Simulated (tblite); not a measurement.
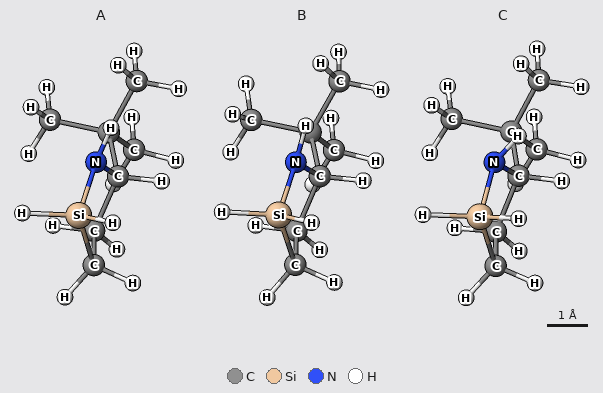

3 geometries from one relaxation of C7H17NSi, in shuffled order. A ball-and-stick model, seen from a free direction.

The calculation used GFN2-xTB geometry optimisation, gas phase (tblite 0.8.0). 

Q: Put them in the order of the run, from the start to the converged end.

A: C, A, B. They are steps 0, 12, 61, at +5.85 kcal/mol, +0.62 kcal/mol relative to the last. The largest move after the best rigid fit is that of an H atom, 0.44 Å. By element the largest moves are H 0.44 Å, C 0.09 Å, N 0.08 Å, Si 0.06 Å. Some distances before and after: C–N 1.483 → 1.453 Å, C–C 1.556 → 1.532 Å, C–H 1.108 → 1.088 Å, H–N 1.020 → 1.005 Å. Bond angles that change, for instance: Si–N–H 110.9° → 124.6°, N–Si–H 108.3° → 115.9°, H–Si–H 117.1° → 110.7°. Over 61 geometry steps the energy falls by 5.85 kcal/mol. The run took 1 s on 1 thread of Arm Neoverse N1, on a shared host.
